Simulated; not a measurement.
# Minibands of CdSe/CdS superlattices, part 3 of 5

Aim: gap, minibands and decay constants of CdSe/CdS superlattices of several periods. The crystals are CdSe zinc blende(001) and CdS zinc blende(001), on a common net of side 4.384 Å (+0.0 % and +4.4 % against typed lattice constants near PBE's). Layer spacings come from each crystal relaxed along the normal on that net, and the joins take bond lengths estimated from both crystals. The stacks are then relaxed. The first steps treat the bulk crystals alone. r2SCAN has lattice constants of its own, so the true strain differs.

r2SCAN DFT, plane waves, PAW files (the session's first sound run).

So far, gap on the k-mesh (eV): step 3 (band edges, strain 0, crystal CdSe zinc blende(001)) 0.973; step 5 (the bulk crystal and its band edges, strain 0.0438, crystal CdS zinc blende(001)) 1.27.

**7. Band edges of the superlattice, atomic layers of each crystal 2×2, k-mesh 6×6×4**

The band edges of this cell are searched, off the mesh as well. The next step's energy window follows from its gap.

input.yaml reads:

```yaml
crystal:
  lattice:
    - [4.384, 0.0, 0.0]
    - [0.0, 4.384, 0.0]
    - [0.0, 0.0, 5.6886883729]
  atoms:
    - { symbol: Se, position: [0.5, 0.0, -0.0046191755] }
    - { symbol: Cd, position: [0.5, 0.5, 0.2584045469] }
    - { symbol: S, position: [0.0, 0.5, 0.4953759812] }
    - { symbol: Cd, position: [0.0, 0.0, 0.73237457] }
kpoints:
  mp_grid: { grid: [6, 6, 4] }
  band_path: { path: [VBM, CBM], npoints: 24 }
scf:
  occupations: { method: fixed }
  max_iter: 120
hamiltonian:
  xc: r2scan
output:
  eigenvalues: true
  write_potential: true
  write_density: true
  volumetric_format: npy
  elf: true
```

Launch:

```sh
> dft run input.yaml --threads 4 --pin off --max-ram 10240MiB --backend cpu --events-out ev --progress --plain --runs-dir out
```

Numbers of over 12 decimals in the logs are rounded to 6 here.

Output:

```text
Warning: the atoms were moved onto the symmetric positions of the space group found under crystal.symmetry.tolerance 1.0e-5 (fractional; no operation is sought that the atoms, as they stand in a round, miss by more than twice it, and no atom is moved by as much as it), and the run uses the moved positions. Before a round's move an operation carried an atom to 9.10e-5 Å from where it should land, the largest such dist [...]
[...]
Crystal: 4 atoms, lattice volume = 109.333 Å³
Basis set: ecut = 500 eV, 2757 PW (Γ), exchange–correlation on 128×128×180 points (64 copies of the dense FFT grid, shifted against one another)
Bands: 38, of which v1, the nominal top of the filled ones, is band 31 counted from 1 (30 counted from 0)
Symmetry: 8 space group operations
[...]
k-points: 30 of 144 (time reversal used)
[...]
SCF iter   1: F=—  HF=-22923.375236 eV  |F-HF|=—  |Δ(HF+E_count)|=         —  Δρ=5.58e-3  dr2=2.15e-2  dr2_τ=3.05e-2  ethr=1.77e-3  ⟨swp⟩=5.0  Hψ=3649  notcnv=0  defer=146
[...]
SCF iter   7: F=-22923.393796 eV  HF=-22923.393796 eV  |F-HF|=2.60e-8  |Δ(HF+E_count)|=   1.06e-7  Δρ=7.86e-6  dr2=8.17e-8  dr2_τ=4.31e-9  ethr=1.61e-10  ⟨swp⟩=8.9  Hψ=4644  notcnv=0
SCF 1 converged in 7 iterations: F = -22923.393796 eV  dr2 = 8.17e-8
[...]
SCF converged after 7 iterations
Free energy (F): -22923.393796 eV
[...]
Internal energy: -22923.393796 eV  (E = F + TS)
E sigma→0 (E₀):  -22923.393796 eV
Fermi energy:    6.593493 eV
[...]
--- Band table (eV; the first three rows and the last of 30) ---
  k-point 0: bands = [... 27 lower, 4.4480, 6.4089, 6.4089, 6.5935, 7.6912, 10.0415, 10.3727, 13.2921, ... 3 higher]
  k-point 1: bands = [... 27 lower, 4.6809, 5.5257, 6.0972, 6.0972, 8.9405, 10.3401, 10.5435, 12.4183, ... 3 higher]
  k-point 2: bands = [... 27 lower, 5.1060, 5.1060, 5.5976, 5.5976, 10.2590, 10.3606, 11.1426, 11.2242, ... 3 higher]
  k-point 29: bands = [... 27 lower, 4.2760, 4.3724, 4.4036, 4.4036, 12.2005, 12.2005, 12.3083, 12.4391, ... 3 higher]
```

Wall time 17 s (4 threads of Arm Neoverse V2, shared host); peak memory 0.63 GiB; 67 s of CPU time.

Numbers from this step:

```
gap on the k-mesh : 1.098 eV
gap on path       : 1.098 eV, by band count; negative where bands overlap
```

Levels at VBM (eV): -7.94, -7.84, -7.84, -7.73, -7.71, -7.64, -7.23, -3.66, -2.15, -2.15, -0.18, -0.18, 0.00, 1.10, 3.45, 3.78, 6.70, 6.71, 6.71.

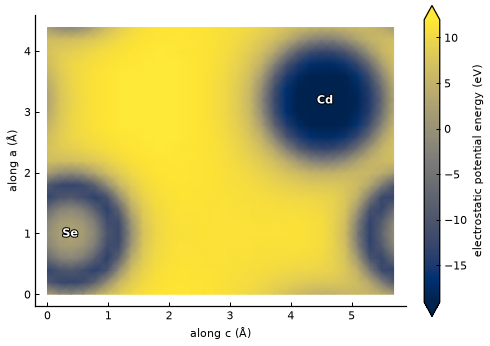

Electrostatic potential energy in the ca plane at fractional y = 0.000, with atoms of Se and Cd within 0.2 Å of it. With pseudopotentials it is smooth inside the atoms' cores, unlike the true potential. The map starts off the cell's origin, so that atoms lie inside it.

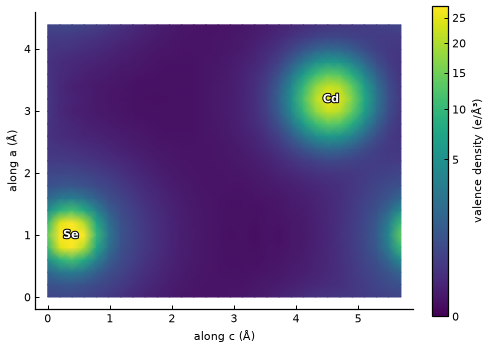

Valence density in the ca plane at fractional y = 0.000, with atoms of Se and Cd within 0.2 Å of it. It is the smooth field of the valence electrons, not physical close to the nuclei. The map starts off the cell's origin, so that atoms lie inside it. The colour scale is stretched toward low values.

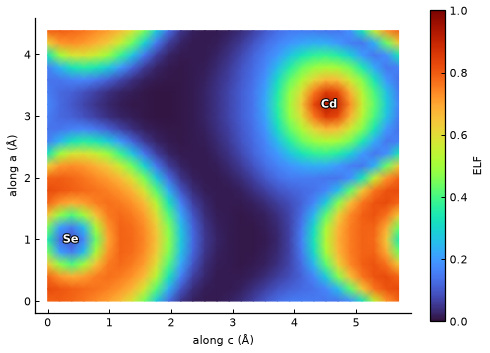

ELF in the ca plane at fractional y = 0.000, with atoms of Se and Cd within 0.2 Å of it. It is the smooth field of the valence electrons, not physical close to the nuclei. The map starts off the cell's origin, so that atoms lie inside it.

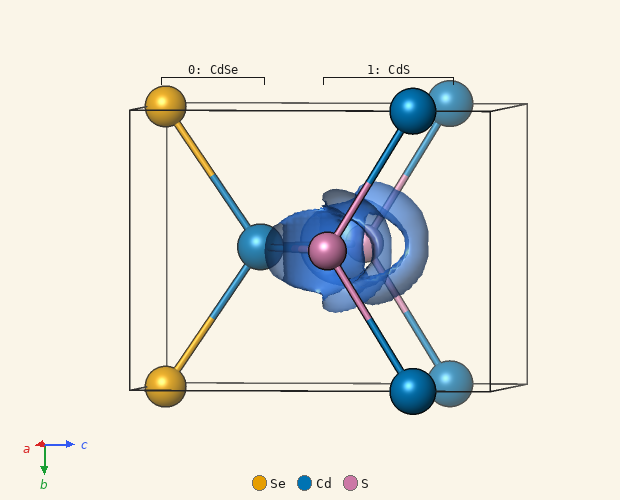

Surface of ELF = 0.84.

The searched edges give 1.10 eV, as on the mesh.

**8. Minibands and complex bands along the stacking, atomic layers of each crystal 2×2, k-mesh 6×6×4**

This step: r2SCAN DFT, plane waves, PAW files; complex bands by layer matching along the plane's normal.

The whole cell is now the period, so open channels are minibands and Im kz is the decay through the stack.

input.yaml, the sections that differ from step 7:

```yaml
kpoints:
  mp_grid: { grid: [6, 6, 4] }
output:
  eigenvalues: true
  transmission:
    leads: [[0, 0]]
    kpoints: [[0.0, 0.0], [0.5, 0.0]]
    e_range: [-1.5, 2.6]
    de: 0.06
# crystal, scf, hamiltonian: as in step 7
```

Output:

```text
[...]
Crystal: 4 atoms, lattice volume = 109.333 Å³
Basis set: ecut = 500 eV, 2757 PW (Γ), exchange–correlation on 128×128×180 points (64 copies of the dense FFT grid, shifted against one another)
Bands: 38, of which v1, the nominal top of the filled ones, is band 31 counted from 1 (30 counted from 0)
Symmetry: 8 space group operations
[...]
k-points: 30 of 144 (time reversal used)
[...]
SCF iter   1: F=—  HF=-22923.375236 eV  |F-HF|=—  |Δ(HF+E_count)|=         —  Δρ=5.58e-3  dr2=2.15e-2  dr2_τ=3.05e-2  ethr=1.77e-3  ⟨swp⟩=5.0  Hψ=3649  notcnv=0  defer=146
[...]
SCF iter   7: F=-22923.393796 eV  HF=-22923.393796 eV  |F-HF|=2.60e-8  |Δ(HF+E_count)|=   1.06e-7  Δρ=7.86e-6  dr2=8.17e-8  dr2_τ=4.31e-9  ethr=1.61e-10  ⟨swp⟩=8.9  Hψ=4644  notcnv=0
SCF 1 converged in 7 iterations: F = -22923.393796 eV  dr2 = 8.17e-8
[...]
transmission: 8 of 16 steps passed
transmission: 16 of 16 steps passed
SCF converged after 7 iterations
Free energy (F): -22923.393796 eV
[...]
Internal energy: -22923.393796 eV  (E = F + TS)
E sigma→0 (E₀):  -22923.393796 eV
Fermi energy:    6.593493 eV
[...]
--- Band table (eV; the first three rows and the last of 30) ---
  k-point 0: bands = [... 27 lower, 4.4480, 6.4089, 6.4089, 6.5935, 7.6912, 10.0415, 10.3727, 13.2921, ... 3 higher]
  k-point 1: bands = [... 27 lower, 4.6809, 5.5257, 6.0972, 6.0972, 8.9405, 10.3401, 10.5435, 12.4183, ... 3 higher]
  k-point 2: bands = [... 27 lower, 5.1060, 5.1060, 5.5976, 5.5976, 10.2590, 10.3606, 11.1426, 11.2242, ... 3 higher]
  k-point 29: bands = [... 27 lower, 4.2760, 4.3724, 4.4036, 4.4036, 12.2005, 12.2005, 12.3083, 12.4391, ... 3 higher]
--- Transmission ---
  basis      : 193 plane waves across, 8 finite elements along
  points     : 2, as listed
  energies   : 69 from -1.500000 to 2.580000 eV about the Fermi level, 0.060000 eV apart; the leads are filled to 0.548861 eV, and channels, transmission and decay are at 0.540000 eV
  crystal 0  : Se1Cd2S1, at the sites [0, 0], period 5.6887 Å: whole cells are its period
    offset         : up to 0.0000 Å between an atom of the period and one for which it stands
    channels       : 0.000000e0 a spin
    conductance    : none, the energies end too early or step too widely for 300 K: set another output.transmission.e_range or a lower de, or, where they end at an eighth of basis.ecutwfc, a higher one
    slowest decay  : 0.0917 /Å at (0.0000, 0.0000)
```

Run time: 16 s. Hardware: 4 threads; peak memory 0.96 GiB; 61 s of CPU time.

This step gave:

| Property | Result |
| --- | --- |
| decay constant at the filling level, zone centre | 0.09168 Å⁻¹ |
| decay constant at the filling level, slowest listed point | 0.0917 Å⁻¹ |

Lower lead, k parallel (0, 0); values up to 1.5 1/Å, a degenerate pair printed once or twice; energies at which all values exceed this have no row. Im kz of the slowest decaying states against energy, zero at the highest filled level on the SCF mesh:

```tsv
energy (eV)	decay 1 (Å⁻¹)	decay 2 (Å⁻¹)	decay 3 (Å⁻¹)	decay 4 (Å⁻¹)
-1.5000	1.12	1.34	1.45	-
-1.2600	0.0919	1.11	1.33	1.43
-1.0200	0.0393	1.01	1.14	1.31
-0.7800	0.945	1.14	1.30	1.47
-0.4800	0.888	1.10	1.28	-
-0.2400	0.850	1.07	1.26	-
0.0000	0.00158	0.196	0.815	1.03
0.2400	0.0767	0.288	0.782	0.996
0.4800	0.0912	0.349	0.751	0.957
0.7200	0.0865	0.395	0.720	0.916
1.0200	0.0462	0.440	0.682	0.864
1.2600	0.468	0.651	0.821	1.16
1.5000	0.491	0.619	0.777	1.14
1.7400	0.510	0.585	0.731	1.12
1.9800	0.526	0.549	0.683	1.10
2.2200	0.509	0.538	0.633	1.08
2.5200	0.452	0.551	0.566	1.05
```

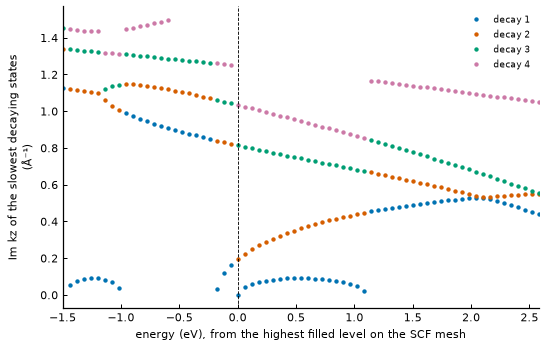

Im kz of the slowest decaying states against energy.

Lower lead, k parallel (0, 0). Table of Re kz of states that move upwards by energy, zero at the highest filled level on the SCF mesh:

```tsv
energy (eV)	channel 1 (Å⁻¹)	channel 2 (Å⁻¹)	channel 3 (Å⁻¹)
-1.500	-0.369	0.522	0.522
-1.020	-0.266	-	-
-0.480	-0.268	-0.268	-0.153
0.000	-	-	-
0.480	-	-	-
1.020	-	-	-
1.500	0.126	-	-
1.980	0.213	-	-
2.520	0.306	-	-
```

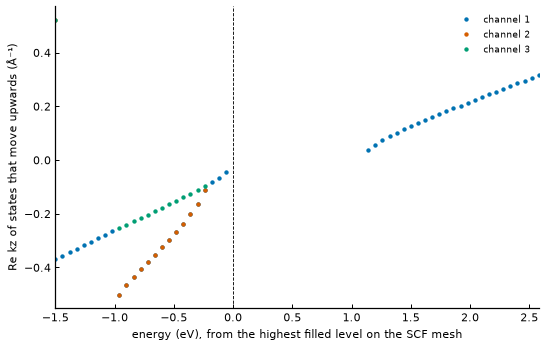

Re kz of states that move upwards against energy.

Lower lead, k parallel (0.5, 0); values up to 1.5 1/Å, a degenerate pair printed once or twice; energies at which all values exceed this have no row. The Im kz of the slowest decaying states by energy, zero at the highest filled level on the SCF mesh:

```tsv
energy (eV)	decay 1 (Å⁻¹)	decay 2 (Å⁻¹)	decay 3 (Å⁻¹)	decay 4 (Å⁻¹)
-1.500	0.616	0.767	1.38	1.39
-1.020	0.542	0.587	1.24	1.24
-0.480	0.136	0.150	0.532	0.751
0.000	0.243	0.244	0.667	0.798
0.480	0.285	0.292	0.715	0.816
1.020	0.298	0.315	0.734	0.819
1.500	0.287	0.312	0.734	0.810
1.980	0.250	0.289	0.725	0.770
2.520	0.158	0.227	0.701	0.705
```

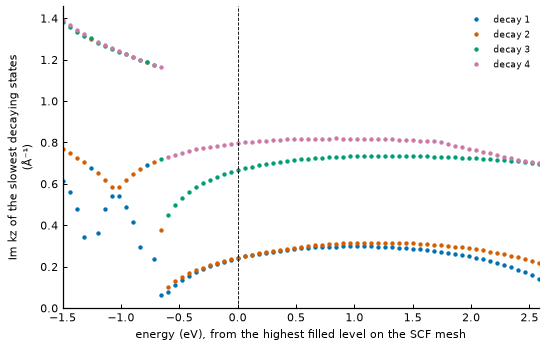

Im kz of the slowest decaying states against energy.

At the listed wavevectors the last open channel is at -0.06 eV and the next at +1.14 eV on the grid. At +0.54 eV, the grid energy nearest the filling level (the middle of the gap on the SCF mesh), the slowest state at the listed wavevectors decays with κ = 0.0917 Å⁻¹, its amplitude falling by e over 11 Å.

**9. Relaxing the interfaces, stack CdSe 8 / CdS 4, atomic layers of each crystal 8×4**

This step: r2SCAN DFT, plane waves, PAW files.

System of this step: CdSe (8) / CdS (4). The cell holds 12 atoms: 4 Se, 6 Cd and 2 S. Cell: a = 4.384 Å, b = 4.384 Å, c = 17.414 Å, α = 90.0°, β = 90.0°, γ = 90.0°. Regions: 0: CdSe, 8 atoms (4 Se and 4 Cd); 1: CdS, 4 atoms (2 S and 2 Cd). The structure's axis is c.

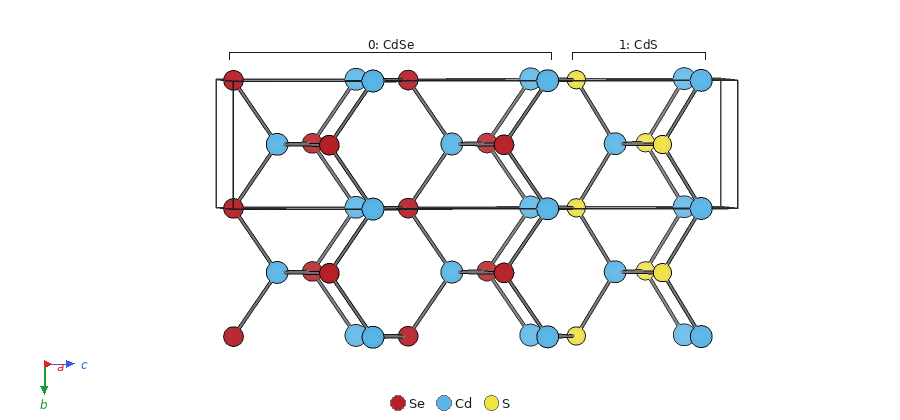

The cell of this step (selenium red, cadmium blue, sulfur yellow). 1×2×1 cells are drawn. Some periodic images of atoms are drawn too.

The stack is relaxed at a fixed cell, since the spacings at the joins were only estimated. The total length stays as laid.

input.yaml reads:

```yaml
crystal:
  lattice:
    - [4.384, 0.0, 0.0]
    - [0.0, 4.384, 0.0]
    - [0.0, 0.0, 17.4140759501]
  atoms:
    - { symbol: Se, position: [0.5, 0.0, 0.0] }
    - { symbol: Cd, position: [0.5, 0.5, 0.086578668] }
    - { symbol: Se, position: [0.0, 0.5, 0.173157336] }
    - { symbol: Cd, position: [0.0, 0.0, 0.259736004] }
    - { symbol: Se, position: [0.5, 0.0, 0.346314672] }
    - { symbol: Cd, position: [0.5, 0.5, 0.43289334] }
    - { symbol: Se, position: [0.0, 0.5, 0.519472008] }
    - { symbol: Cd, position: [0.0, 0.0, 0.606050676] }
    - { symbol: S, position: [0.5, 0.0, 0.6797066769] }
    - { symbol: Cd, position: [0.5, 0.5, 0.7566347489] }
    - { symbol: S, position: [0.0, 0.5, 0.8335628209] }
    - { symbol: Cd, position: [0.0, 0.0, 0.9104908928] }
kpoints:
  mp_grid: { grid: [6, 6, 2] }
scf:
  occupations: { method: fixed }
  max_iter: 120
hamiltonian:
  xc: r2scan
output:
  eigenvalues: false
  forces: true
relax:
  f_tol: 0.02
  max_steps: 40
```

Output:

```text
[...]
Crystal: 12 atoms, lattice volume = 334.689 Å³
Basis set: ecut = 500 eV, 8431 PW (Γ), exchange–correlation on 128×128×512 points (64 copies of the dense FFT grid, shifted against one another)
Bands: 118, of which v1, the nominal top of the filled ones, is band 98 counted from 1 (97 counted from 0)
Symmetry: 4 space group operations
[...]
k-points: 32 of 72
[...]
SCF iter   1: F=—  HF=-73342.399896 eV  |F-HF|=—  |Δ(HF+E_count)|=         —  Δρ=5.40e-3  dr2=6.06e-2  dr2_τ=9.07e-2  ethr=1.77e-3  ⟨swp⟩=5.0  Hψ=10648  notcnv=0  defer=548
[...]
SCF iter   6: F=-73342.454494 eV  HF=-73342.454493 eV  |F-HF|=2.28e-7  |Δ(HF+E_count)|=   1.24e-5  Δρ=2.20e-5  dr2=1.68e-6  dr2_τ=5.77e-8  ethr=5.10e-9  ⟨swp⟩=4.0  Hψ=11255  notcnv=0
SCF 1 converged in 6 iterations: F = -73342.454494 eV  dr2 = 1.68e-6
[...]
relax step   1: F+E_penalty+E_count = -73342.45449356 eV  Δ(F+E_penalty+E_count) = +0.000e0 eV  max|allowed force component| = 2.370e-1 eV/Å  Δτ_max = 0.0000 Å  (6 SCF iters, dr2 threshold 1.00e-5 eV, accepted)
[...]
SCF iter   7: F=-73342.462994 eV  HF=-73342.462995 eV  |F-HF|=3.46e-7  |Δ(HF+E_count)|=   6.56e-7  Δρ=1.45e-5  dr2=6.62e-7  dr2_τ=2.90e-8  ethr=1.79e-9  ⟨swp⟩=4.0  Hψ=11353  notcnv=0
SCF 2 converged in 7 iterations: F = -73342.462994 eV  dr2 = 6.62e-7
relax step   2: F+E_penalty+E_count = -73342.46299434 eV  Δ(F+E_penalty+E_count) = -8.501e-3 eV  max|allowed force component| = 1.897e-1 eV/Å  Δτ_max = 0.0689 Å  (7 SCF iters, dr2 threshold 3.51e-6 eV, accepted)
SCF iter   1: F=—  HF=-73342.358077 eV  |F-HF|=—  |Δ(HF+E_count)|=         —  Δρ=1.88e-3  dr2=9.58e-3  dr2_τ=2.21e-1  ethr=4.27e-5  ⟨swp⟩=5.0  Hψ=8578  notcnv=0  defer=572
[...]
SCF iter   6: F=-73342.468634 eV  HF=-73342.468634 eV  |F-HF|=3.89e-7  |Δ(HF+E_count)|=   1.79e-7  Δρ=2.29e-5  dr2=1.82e-6  dr2_τ=1.97e-8  ethr=1.15e-9  ⟨swp⟩=4.0  Hψ=10975  notcnv=0
SCF 3 converged in 6 iterations: F = -73342.468634 eV  dr2 = 1.82e-6
relax step   3: F+E_penalty+E_count = -73342.46863393 eV  Δ(F+E_penalty+E_count) = -5.640e-3 eV  max|allowed force component| = 7.214e-3 eV/Å  Δτ_max = 0.0255 Å  (6 SCF iters, dr2 threshold 2.25e-6 eV, accepted)
[...]
SCF iter   3: F=-73342.468634 eV  HF=-73342.468634 eV  |F-HF|=1.57e-8  |Δ(HF+E_count)|=   1.07e-7  Δρ=2.78e-6  dr2=4.70e-8  dr2_τ=2.53e-9  ethr=5.10e-11  ⟨swp⟩=2.2  Hψ=12850  notcnv=0
SCF 4 converged in 3 iterations: F = -73342.468634 eV  dr2 = 4.70e-8
relax step   4: F+E_penalty+E_count = -73342.46863427 eV  Δ(F+E_penalty+E_count) = -3.304e-7 eV  max|allowed force component| = 7.116e-3 eV/Å  Δτ_max = 0.0000 Å  (3 SCF iters, accepted)
[...]
SCF iter   2: F=-73342.468634 eV  HF=-73342.468634 eV  |F-HF|=6.45e-9  |Δ(HF+E_count)|=   2.75e-9  Δρ=1.73e-6  dr2=1.78e-8  dr2_τ=4.43e-10  ethr=2.40e-11  ⟨swp⟩=3.0  Hψ=9407  notcnv=0
SCF 5 converged in 2 iterations: F = -73342.468634 eV  dr2 = 1.78e-8
SCF converged after 2 iterations
Free energy (F): -73342.468634 eV
[...]
Internal energy: -73342.468634 eV  (E = F + TS)
E sigma→0 (E₀):  -73342.468634 eV
Fermi energy:    6.658860 eV
[...]
--- Forces (eV/Å), atoms counted from 1 ---
  atom   1  Se     0.00000000     0.00000000    -0.00084943
  atom   2  Cd     0.00000000     0.00000000     0.00716770
  atom   3  Se     0.00000000     0.00000000     0.00184658
  atom   4  Cd     0.00000000     0.00000000     0.00121348
  atom   5  Se     0.00000000     0.00000000    -0.00109449
  atom   6  Cd     0.00000000     0.00000000    -0.00531823
  atom   7  Se     0.00000000     0.00000000     0.00536256
  atom   8  Cd     0.00000000     0.00000000    -0.00422552
  atom   9  S      0.00000000     0.00000000     0.00048565
  atom  10  Cd     0.00000000     0.00000000    -0.00157900
  atom  11  S      0.00000000     0.00000000    -0.00365010
  atom  12  Cd     0.00000000     0.00000000     0.00069525
  max |Σ_I F_I| component: 5.44e-5 eV/Å
--- Relaxed structure (4 steps of the walk, 4 accepted, 0 SCFs on fresh bases) ---
  F+E_penalty+E_count = -73342.46863427 eV   max|allowed force component| = 7.116e-3 eV/Å
  atoms:
    - { symbol: Se, position: [0.5, 0.0, -0.0008488] }
    - { symbol: Cd, position: [0.5, 0.5, 0.085457] }
    - { symbol: Se, position: [0.0, 0.5, 0.172057] }
    - { symbol: Cd, position: [0.0, 0.0, 0.258654] }
    - { symbol: Se, position: [0.5, 0.0, 0.345267] }
    - { symbol: Cd, position: [0.5, 0.5, 0.431893] }
    - { symbol: Se, position: [0.0, 0.5, 0.518244] }
    - { symbol: Cd, position: [0.0, 0.0, 0.604528] }
    - { symbol: S, position: [0.5, 0.0, 0.681852] }
    - { symbol: Cd, position: [0.5, 0.5, 0.758798] }
    - { symbol: S, position: [0.0, 0.5, 0.835715] }
    - { symbol: Cd, position: [0.0, 0.0, 0.912982] }
[...]
```

Wall time 2.1 min (4 threads); peak memory 2.1 GiB.

Relaxation path:

```tsv
step	energy less that of the first step (eV)	largest force component (eV/Å)
1	0.0000	0.2370
2	-0.0085	0.1897
3	-0.0141	0.0072
4	-0.0141	0.0071
```

The run keeps the 4 symmetry operations that it works with, so distortions that break them were not tested.

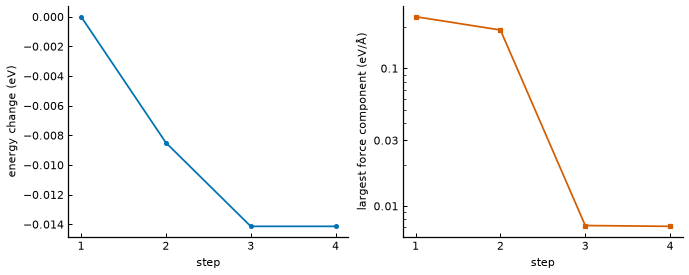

Energy and largest force along the relaxation.

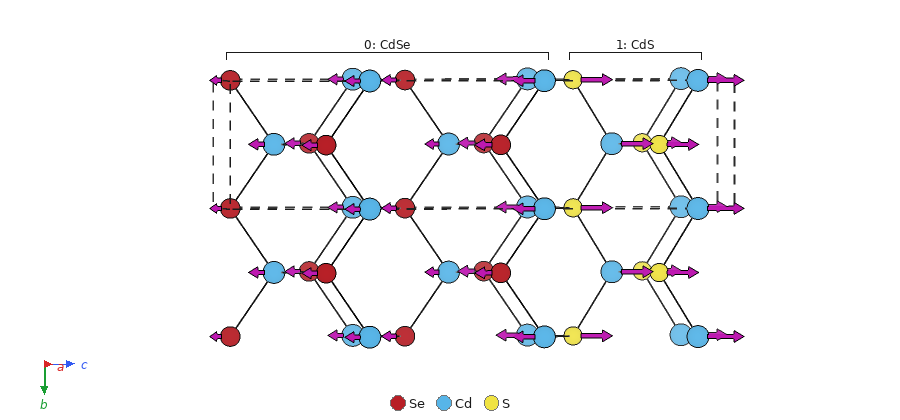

Displacements in the relaxation, exaggerated; the longest in the cell stands for 0.04 Å. 1×2×1 cells are drawn. Some periodic images of atoms are drawn too.

The atoms that moved most (Å):

```tsv
atom	dx	dy	dz	length
Cd12	0.000	0.000	0.043	0.043
Cd10	0.000	0.000	0.038	0.038
S11	0.000	0.000	0.037	0.037
S9	0.000	0.000	0.037	0.037
Cd8	0.000	0.000	-0.027	0.027
Se7	0.000	0.000	-0.021	0.021
Cd2	0.000	0.000	-0.020	0.020
Se3	0.000	0.000	-0.019	0.019
```

Numbers from this step:

| Property | Result |
| --- | --- |
| free energy | -73342.4686 eV |
| Fermi energy | 6.659 eV |

The largest force component on a free atom ends at 0.0071 eV/Å.

[end of part 3 of 5]

[Logs are printed without paths, hosts, clocks, repeated set-up lines and the standing remarks that a program may print on its own settings, such as how far it seeks lower states.]

[Hosts, paths, dates, database ids (printed as entryN), source tags and the programs' standing remarks are cut or masked in the printed files.]
